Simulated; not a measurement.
# Effective band structure of AlIn3As4 (In on 75 % of the Al sites, one arrangement)

Aim: the bands of AlIn3As4 (In on 75 % of the Al sites, one arrangement) unfolded onto the small cell's zone, to see what the second element does to them. Spin–orbit coupling is left out of the bands unless a step names it.

Calculated with an electronic-structure code; DFT, LDA, plane-wave PAW, scalar-relativistic; PAW set soft_1.

The structure was built from a prototype and need not be the compound's stable phase.

## 1. Starting point

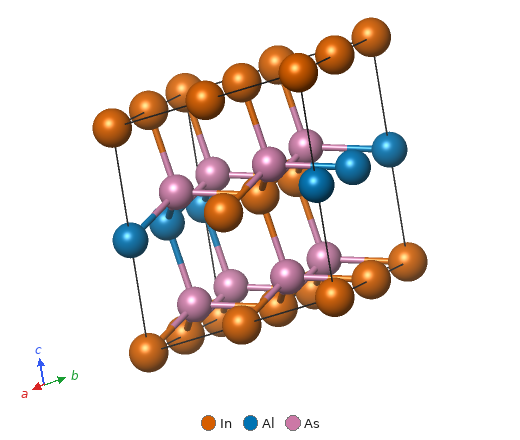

Start, viewed slightly off an axis; indium orange, aluminium blue, arsenic pink. Bonds to atoms that aren't drawn are left out. Some periodic images of atoms are drawn too.

## 2. Relaxing the atoms

Atoms near a foreign or missing neighbour move off the ideal sites, so they are relaxed first.

Contents of input.yaml:

```yaml
crystal:
  lattice:
    - [0.0, 5.95875, 5.95875]
    - [5.95875, 0.0, 5.95875]
    - [5.95875, 5.95875, 0.0]
  atoms:
    - { symbol: In, position: [0.0, 0.0, 0.0] }
    - { symbol: Al, position: [0.0, 0.0, 0.5] }
    - { symbol: In, position: [0.0, 0.5, 0.0] }
    - { symbol: In, position: [0.0, 0.5, 0.5] }
    - { symbol: In, position: [0.5, 0.0, 0.0] }
    - { symbol: Al, position: [0.5, 0.0, 0.5] }
    - { symbol: In, position: [0.5, 0.5, 0.0] }
    - { symbol: In, position: [0.5, 0.5, 0.5] }
    - { symbol: As, position: [0.125, 0.125, 0.125] }
    - { symbol: As, position: [0.125, 0.125, 0.625] }
    - { symbol: As, position: [0.125, 0.625, 0.125] }
    - { symbol: As, position: [0.125, 0.625, 0.625] }
    - { symbol: As, position: [0.625, 0.125, 0.125] }
    - { symbol: As, position: [0.625, 0.125, 0.625] }
    - { symbol: As, position: [0.625, 0.625, 0.125] }
    - { symbol: As, position: [0.625, 0.625, 0.625] }
kpoints:
  mp_grid: { grid: [4, 4, 4] }
scf:
  occupations: { method: fermi_dirac, width: 0.02 }
  n_extra_bands: 18
hamiltonian:
  xc: lda
  pseudopotentials: { kind: paw, paw: { folder: soft_1 }, xc_functional: pbe }
output:
  forces: true
relax:
  f_tol: 0.03
  max_steps: 40
```

Run with:

```bash
$ dft run input.yaml --threads 4 --pin off --max-ram 11264MiB --backend cpu --events-out ev --progress --plain --runs-dir out
```

Numbers of over 12 decimals in the logs are rounded to 6 here.

The log of the run:

```text
scf.n_extra_bands = 18 over 102 filled bands (N_el = 204.0): the run solves 120 bands
Engine: dft, aarch64-unknown-linux-gnu
Pseudopotentials: kind: paw
Pseudopotential: In, paw, valence charge 13, recommended cutoff 420 eV (normal), soft_1/In.paw
Pseudopotential: Al, paw, valence charge 3, recommended cutoff 420 eV (normal), soft_1/Al.paw
Pseudopotential: As, paw, valence charge 15, recommended cutoff 420 eV (normal), soft_1/As.paw
Functional definition: SPW92
  exchange = slater_x
  correlation = pw_c
Crystal: 16 atoms, lattice volume = 423.151 Å³
Basis set: ecut = 420 eV, 8363 PW (Γ)
Bands: 120, of which v1, the nominal top of the filled ones, is band 102 counted from 1 (101 counted from 0)
Symmetry: 8 space group operations
Space group: Amm2 (ITA 38), of the structure as read, at distance tolerance 7.5e-5 Å
k-points: 18 of 64 (time reversal used)
Non-local potential: In, projectors of the file, l = 0: 2, l = 1: 2, l = 2: 2, l = 3: 1
Non-local potential: Al, projectors of the file, l = 0: 2, l = 1: 2, l = 2: 1
Non-local potential: As, projectors of the file, l = 0: 2, l = 1: 2, l = 2: 3, l = 3: 1
PAW form: soft (Blöchl's): semilocal exchange-correlation on the pseudo side does not see the compensation charge
PAW frozen core: In, regenerated for the run's functional, and the local potential with it (the file was generated under x = pbe(κ = 0.804, μ = 0.219515), c = pbe(β = 0.066725))
PAW frozen core: Al, regenerated for the run's functional, and the local potential with it (the file was generated under x = pbe(κ = 0.804, μ = 0.219515), c = pbe(β = 0.066725))
PAW frozen core: As, regenerated for the run's functional, and the local potential with it (the file was generated under x = pbe(κ = 0.804, μ = 0.219515), c = pbe(β = 0.066725))
PAW one-centre angular grid: In, 590 points (default); XC on 64 Gauss nodes
PAW one-centre angular grid: Al, 110 points (default); XC on 64 Gauss nodes
PAW one-centre angular grid: As, 590 points (default); XC on 64 Gauss nodes
Initial density: superposition of atomic densities (chi_scale 0.1, normalization cell, long waves kept (reshape's long-wave potential 0.03 eV rms))
Initial wavefunctions: pseudopotential atomic-orbital guess
Functional: x = slater, c = lda
SCF iter   1: F=—  HF=-71963.368276 eV  |F-HF|=—  |Δ(HF+E_count)|=         —  Δρ=2.98e-2  dr2=3.69e0  ethr=3.10e-3  ⟨swp⟩=6.3  Hψ=8446  notcnv=0  defer=5
preconditioner: auto → Resta (q_TF=auto, 2.416 Å⁻¹)  ε∞=3.4  [insulator: Δε(μ)=0.190 eV  Ē_g=12.858 eV  σ=0.020 eV  W_gap=0.98  n_scr=112 (ndim 8)  ℏωp=20.1 eV  f_vac=0.000  D(μ)=0.04/eV (n_scr^D=0)  ε∞_Penn≈3.4]
SCF iter   2: F=—  HF=-71962.532237 eV  |F-HF|=—  |Δ(HF+E_count)|=   8.36e-1  Δρ=1.69e-2  dr2=1.18e0  ethr=1.81e-3  ⟨swp⟩=2.0  Hψ=2603  notcnv=0  defer=204
SCF iter   3: F=—  HF=-71962.189599 eV  |F-HF|=—  |Δ(HF+E_count)|=   3.43e-1  Δρ=2.00e-3  dr2=2.25e-2  ethr=5.79e-4  ⟨swp⟩=2.6  Hψ=2557  notcnv=0  defer=204
SCF iter   4: F=—  HF=-71962.185782 eV  |F-HF|=—  |Δ(HF+E_count)|=   3.82e-3  Δρ=8.32e-4  dr2=3.99e-3  ethr=1.10e-5  ⟨swp⟩=2.3  Hψ=4132  notcnv=0  defer=204
SCF iter   5: F=—  HF=-71962.184664 eV  |F-HF|=—  |Δ(HF+E_count)|=   1.12e-3  Δρ=3.21e-4  dr2=6.47e-4  ethr=1.95e-6  ⟨swp⟩=2.0  Hψ=3821  notcnv=0  defer=204
SCF iter   6: F=—  HF=-71962.184866 eV  |F-HF|=—  |Δ(HF+E_count)|=   2.02e-4  Δρ=9.26e-5  dr2=3.78e-5  ethr=3.17e-7  ⟨swp⟩=2.9  Hψ=3216  notcnv=0  defer=204
SCF iter   7: F=-71962.184885 eV  HF=-71962.184885 eV  |F-HF|=7.47e-7  |Δ(HF+E_count)|=   1.97e-5  Δρ=1.93e-5  dr2=1.38e-6  ethr=1.10e-8  ⟨swp⟩=4.0  Hψ=6481  notcnv=0
SCF 1 converged in 7 iterations: F = -71962.184885 eV  dr2 = 1.38e-6
  greatest PAW one-centre occupation: 0.999 electrons in one spin orbital (limit 2), on the As atom at site 14 (counted from 0), in its partial waves of l = 2
relax step   1: F+E_penalty+E_count = -71962.18488471 eV  Δ(F+E_penalty+E_count) = +0.000e0 eV  max|allowed force component| = 1.153e0 eV/Å  Δτ_max = 0.0000 Å  (7 SCF iters, dr2 threshold 2.25e-5 eV, accepted)
Initial density: handed on by an earlier stage of this run
Initial wavefunctions: those handed on with the density
iter 1 solved again at ethr=8.04e-5 eV; its pass at ethr=3.10e-3 eV (dr2=1.64e-1 eV) is discarded
SCF iter   1: F=—  HF=-71962.484498 eV  |F-HF|=—  |Δ(HF+E_count)|=         —  Δρ=6.60e-3  dr2=1.65e-1  ethr=8.04e-5  ⟨swp⟩=2.0  Hψ=7351  notcnv=0  defer=188
preconditioner: auto → Kerker (q_TF=auto, 2.416 Å⁻¹)  [metal: Δε(μ)=0.029 eV  Ē_g=12.661 eV  σ=0.020 eV  W_gap=0.35  n_scr=112 (ndim 8)  ℏωp=20.1 eV  f_vac=0.059  D(μ)=0.70/eV (n_scr^D=0)]
SCF iter   2: F=—  HF=-71962.447479 eV  |F-HF|=—  |Δ(HF+E_count)|=   3.70e-2  Δρ=3.65e-3  dr2=6.85e-2  ethr=8.04e-5  ⟨swp⟩=2.1  Hψ=2302  notcnv=0  defer=188
SCF iter   3: F=—  HF=-71962.431379 eV  |F-HF|=—  |Δ(HF+E_count)|=   1.61e-2  Δρ=8.30e-4  dr2=9.46e-3  ethr=3.36e-5  ⟨swp⟩=3.0  Hψ=3988  notcnv=0  defer=190
SCF iter   4: F=—  HF=-71962.429853 eV  |F-HF|=—  |Δ(HF+E_count)|=   1.53e-3  Δρ=3.35e-4  dr2=2.52e-3  ethr=4.64e-6  ⟨swp⟩=2.0  Hψ=3972  notcnv=0  defer=190
SCF iter   5: F=—  HF=-71962.428741 eV  |F-HF|=—  |Δ(HF+E_count)|=   1.11e-3  Δρ=2.52e-4  dr2=1.29e-3  ethr=1.23e-6  ⟨swp⟩=2.0  Hψ=3839  notcnv=0  defer=190
SCF iter   6: F=—  HF=-71962.428407 eV  |F-HF|=—  |Δ(HF+E_count)|=   3.34e-4  Δρ=9.01e-5  dr2=1.45e-4  ethr=6.35e-7  ⟨swp⟩=2.0  Hψ=2434  notcnv=0  defer=190
SCF iter   7: F=-71962.428375 eV  HF=-71962.428382 eV  |F-HF|=7.18e-6  |Δ(HF+E_count)|=   2.51e-5  Δρ=5.73e-5  dr2=1.76e-5  ethr=4.07e-8  ⟨swp⟩=2.3  Hψ=7348  notcnv=0
SCF 2 converged in 7 iterations: F = -71962.428375 eV  dr2 = 1.76e-5
  greatest PAW one-centre occupation: 0.999 electrons in one spin orbital (limit 2), on the As atom at site 15 (counted from 0), in its partial waves of l = 2
relax step   2: F+E_penalty+E_count = -71962.42837476 eV  Δ(F+E_penalty+E_count) = -2.435e-1 eV  max|allowed force component| = 6.339e-1 eV/Å  Δτ_max = 0.1815 Å  (7 SCF iters, dr2 threshold 8.31e-5 eV, accepted)
SCF iter   1: F=—  HF=-71962.540668 eV  |F-HF|=—  |Δ(HF+E_count)|=         —  Δρ=2.26e-3  dr2=1.95e-2  ethr=9.14e-5  ⟨swp⟩=5.7  Hψ=4792  notcnv=0  defer=197
preconditioner: auto → Kerker (q_TF=auto, 2.416 Å⁻¹)  [metal: Δε(μ)=0.014 eV  Ē_g=12.690 eV  σ=0.020 eV  W_gap=0.18  n_scr=112 (ndim 8)  ℏωp=20.1 eV  f_vac=0.058  D(μ)=0.79/eV (n_scr^D=0)]
SCF iter   2: F=—  HF=-71962.536652 eV  |F-HF|=—  |Δ(HF+E_count)|=   4.02e-3  Δρ=1.26e-3  dr2=8.60e-3  ethr=9.57e-6  ⟨swp⟩=2.0  Hψ=2632  notcnv=0  defer=197
SCF iter   3: F=—  HF=-71962.534490 eV  |F-HF|=—  |Δ(HF+E_count)|=   2.16e-3  Δρ=2.96e-4  dr2=1.59e-3  ethr=4.22e-6  ⟨swp⟩=2.1  Hψ=2650  notcnv=0  defer=197
SCF iter   4: F=—  HF=-71962.534130 eV  |F-HF|=—  |Δ(HF+E_count)|=   3.60e-4  Δρ=1.26e-4  dr2=3.57e-4  ethr=7.79e-7  ⟨swp⟩=2.0  Hψ=3799  notcnv=0  defer=197
SCF iter   5: F=—  HF=-71962.534034 eV  |F-HF|=—  |Δ(HF+E_count)|=   9.55e-5  Δρ=9.26e-5  dr2=1.68e-4  ethr=1.75e-7  ⟨swp⟩=2.0  Hψ=3799  notcnv=0  defer=197
SCF iter   6: F=-71962.533968 eV  HF=-71962.533981 eV  |F-HF|=1.24e-5  |Δ(HF+E_count)|=   5.36e-5  Δρ=3.37e-5  dr2=1.88e-5  ethr=1.23e-8  ⟨swp⟩=3.0  Hψ=8042  notcnv=0
SCF 3 converged in 6 iterations: F = -71962.533968 eV  dr2 = 1.88e-5
  greatest PAW one-centre occupation: 0.999 electrons in one spin orbital (limit 2), on the As atom at site 12 (counted from 0), in its partial waves of l = 2
relax step   3: F+E_penalty+E_count = -71962.53396826 eV  Δ(F+E_penalty+E_count) = -1.056e-1 eV  max|allowed force component| = 8.277e-2 eV/Å  Δτ_max = 0.0607 Å  (6 SCF iters, dr2 threshold 2.51e-5 eV, accepted)
SCF iter   1: F=—  HF=-71962.535326 eV  |F-HF|=—  |Δ(HF+E_count)|=         —  Δρ=3.65e-4  dr2=6.19e-4  ethr=1.97e-6  ⟨swp⟩=3.5  Hψ=4446  notcnv=0  defer=194
preconditioner: auto → Kerker (q_TF=auto, 2.416 Å⁻¹)  [metal: Δε(μ)=0.015 eV  Ē_g=12.696 eV  σ=0.020 eV  W_gap=0.19  n_scr=112 (ndim 8)  ℏωp=20.1 eV  f_vac=0.058  D(μ)=0.80/eV (n_scr^D=0)]
SCF iter   2: F=—  HF=-71962.535209 eV  |F-HF|=—  |Δ(HF+E_count)|=   1.17e-4  Δρ=1.86e-4  dr2=2.39e-4  ethr=3.04e-7  ⟨swp⟩=1.0  Hψ=2484  notcnv=0  defer=194
SCF iter   3: F=—  HF=-71962.535163 eV  |F-HF|=—  |Δ(HF+E_count)|=   4.65e-5  Δρ=3.90e-5  dr2=2.92e-5  ethr=1.17e-7  ⟨swp⟩=2.1  Hψ=3007  notcnv=0  defer=194
SCF iter   4: F=—  HF=-71962.535309 eV  |F-HF|=—  |Δ(HF+E_count)|=   1.47e-4  Δρ=1.59e-5  dr2=5.74e-6  ethr=1.43e-8  ⟨swp⟩=2.0  Hψ=3263  notcnv=0  defer=194
SCF iter   5: F=—  HF=-71962.535308 eV  |F-HF|=—  |Δ(HF+E_count)|=   1.37e-6  Δρ=1.08e-5  dr2=1.98e-6  ethr=2.81e-9  ⟨swp⟩=2.0  Hψ=3623  notcnv=0  defer=194
SCF iter   6: F=—  HF=-71962.535307 eV  |F-HF|=—  |Δ(HF+E_count)|=   5.92e-7  Δρ=4.59e-6  dr2=3.56e-7  ethr=9.68e-10  ⟨swp⟩=2.2  Hψ=3273  notcnv=0  defer=194
SCF iter   7: F=-71962.535307 eV  HF=-71962.535307 eV  |F-HF|=4.43e-8  |Δ(HF+E_count)|=   8.38e-8  Δρ=2.48e-6  dr2=6.98e-8  ethr=4.90e-11  ⟨swp⟩=4.0  Hψ=7302  notcnv=0
SCF 4 converged in 7 iterations: F = -71962.535307 eV  dr2 = 6.98e-8
relax step   4: F+E_penalty+E_count = -71962.53530712 eV  Δ(F+E_penalty+E_count) = -1.339e-3 eV  max|allowed force component| = 2.056e-2 eV/Å  Δτ_max = 0.0079 Å  (7 SCF iters, accepted)
SCF converged after 7 iterations
Free energy (F): -71962.535307 eV
Harris-Foulkes:  -71962.535307 eV  (|F-HF|=4.43e-8)
Internal energy: -71962.534368 eV  (E = F + TS)
E sigma→0 (E₀):  -71962.534837 eV
Entropy (-TS):   -0.000939 eV (-0.059 meV/atom)
Fermi energy:    7.074144 eV
--- Per-component energies (eV) ---
  E_band       = -2527.930571
  E_kinetic    = 2151.428459
  E_local      = -26156.496124  (includes V_loc(G=0)·N_el)
  E_nonlocal   = -1115.137388
  E_hartree    = 13207.464745
  E_xc         = -1488.205887
  E_vxc        = -1193.815599  (∫ρ·V_xc dr)
  E_paw        = -40766.516968  (= ΣΔE_a)
  E_vpaw       = -2628.837959  (= ΣTr[D̂ρ^β])
  E_aug_tail   = 0.000441  (compensation charges beyond the density's cutoff)
  E_ewald      = -17813.492119
  E_core_change = 18.420473  (= ΣΔE_core)
  E_smearing   = -0.000939  (= −TS)
  E_closure    = -0.000000  (closes the sum)
  Σ components = -71962.535307   (vs F -71962.535307, Δ=0.00e0)
--- Forces (eV/Å), atoms counted from 1 ---
  atom   1  In     0.00242758     0.00771120    -0.00771120
  atom   2  Al     0.00470192    -0.00000000    -0.00000000
  atom   3  In     0.00762996    -0.00000000     0.00000000
  atom   4  In     0.00242758    -0.00771120     0.00771120
  atom   5  In     0.00242758     0.00771120    -0.00771120
  atom   6  Al     0.00470192    -0.00000000    -0.00000000
  atom   7  In     0.00762996    -0.00000000     0.00000000
  atom   8  In     0.00242758    -0.00771120     0.00771120
  atom   9  As     0.00671026    -0.00511374     0.00511374
  atom  10  As    -0.02056334     0.00000000     0.00000000
  atom  11  As    -0.01005658     0.00000000     0.00000000
  atom  12  As     0.00671026     0.00511374    -0.00511374
  atom  13  As     0.00671026    -0.00511374     0.00511374
  atom  14  As    -0.02056334     0.00000000     0.00000000
  atom  15  As    -0.01005658     0.00000000     0.00000000
  atom  16  As     0.00671026     0.00511374    -0.00511374
  max |Σ_I F_I| component: 2.47e-5 eV/Å
--- Relaxed structure (4 steps of the walk, 4 accepted, 0 SCFs on fresh bases) ---
  F+E_penalty+E_count = -71962.53530712 eV   max|allowed force component| = 2.056e-2 eV/Å
  atoms:
    - { symbol: In, position: [-8.90538900112848e-5, 0.00132246, -0.00114435] }
    - { symbol: Al, position: [-0.000403201, 0.000403201, 0.500403] }
    - { symbol: In, position: [0.00105498, 0.498945, -0.00105498] }
    - { symbol: In, position: [-8.905389001126474e-5, 0.498856, 0.501322] }
    - { symbol: In, position: [0.499911, 0.00132246, -0.00114435] }
    - { symbol: Al, position: [0.499597, 0.000403201, 0.500403] }
    - { symbol: In, position: [0.501055, 0.498945, -0.00105498] }
    - { symbol: In, position: [0.499911, 0.498856, 0.501322] }
    - { symbol: As, position: [0.120012, 0.119603, 0.140372] }
    - { symbol: As, position: [0.134474, 0.115526, 0.615526] }
    - { symbol: As, position: [0.125028, 0.624972, 0.124972] }
    - { symbol: As, position: [0.120012, 0.640372, 0.619603] }
    - { symbol: As, position: [0.620012, 0.119603, 0.140372] }
    - { symbol: As, position: [0.634474, 0.115526, 0.615526] }
    - { symbol: As, position: [0.625028, 0.624972, 0.124972] }
    - { symbol: As, position: [0.620012, 0.640372, 0.619603] }
```

Wall time 71 s (4 threads of Arm Neoverse V2, shared host); peak memory 1.6 GiB; 4.6 min of CPU time.

The steps of the relaxation:

```
step  energy less that of the first step (eV)  largest force component (eV/Å)
   1                                   0.0000                          1.1531
   2                                  -0.2435                          0.6339
   3                                  -0.3491                          0.0828
   4                                  -0.3504                          0.0206
```

Forces are held to the 8 operations that the run works with; a distortion that breaks them can't arise in this run.

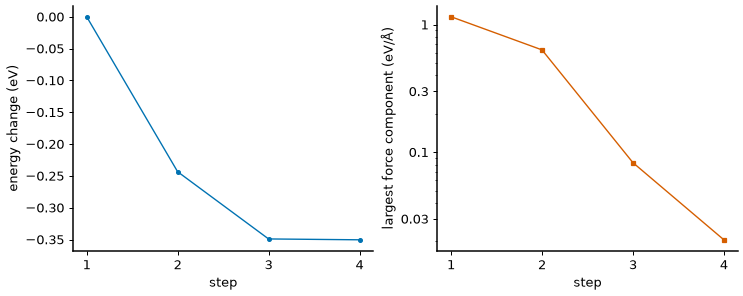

Energy and largest force along the relaxation.

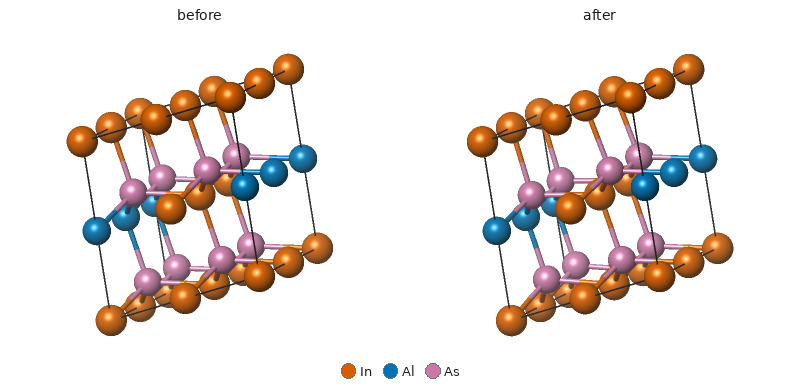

Before and after, at one scale. Bonds to atoms that aren't drawn are left out.

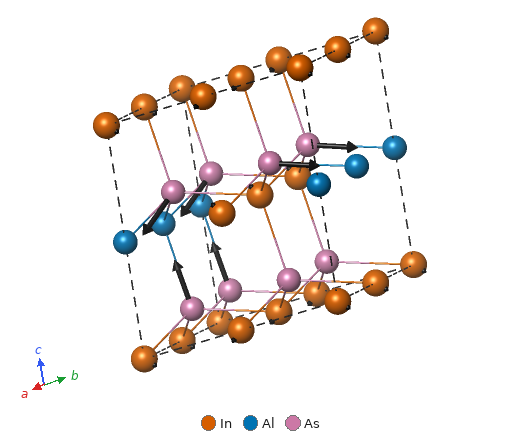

Displacements in the relaxation, exaggerated; the longest in the cell stands for 0.11 Å. Bonds to atoms that aren't drawn are left out. Some periodic images of atoms are drawn too.

The atoms that moved most (Å):

```
atom      dx      dy      dz  length
As10  -0.113   0.000   0.000   0.113
As14  -0.113   0.000   0.000   0.113
As12   0.059  -0.062   0.062   0.106
As16   0.059  -0.062   0.062   0.106
As13   0.059   0.062  -0.062   0.106
 As9   0.059   0.062  -0.062   0.106
 In3  -0.013   0.000   0.000   0.013
 In7  -0.013   0.000   0.000   0.013
```

Numbers from this step:

| Property | Result |
| --- | --- |
| free energy | -71962.5353 eV |
| energy at zero smearing | -71962.5348 eV |
| smearing term TS | 9.39e-4 eV |
| Fermi energy | 7.074 eV |
| symmetry operations | 8 |

The relaxation ends 22 meV an atom lower, with a largest force component of 0.021 eV/Å.

(Continued in part 2 of 3.)

[Logs are printed without paths, hosts, clocks, repeated set-up lines and the standing remarks that a program may print on its own settings, such as how far it seeks lower states.]

[Hosts, paths, dates, database ids (printed as entryN), source tags and the programs' standing remarks are cut or masked in the printed files.]

[Maps of the electrostatic potential energy from the program leave out the sawtooth potential of an applied field or a dipole correction, so their vacuum need not be flat; work functions include it.]
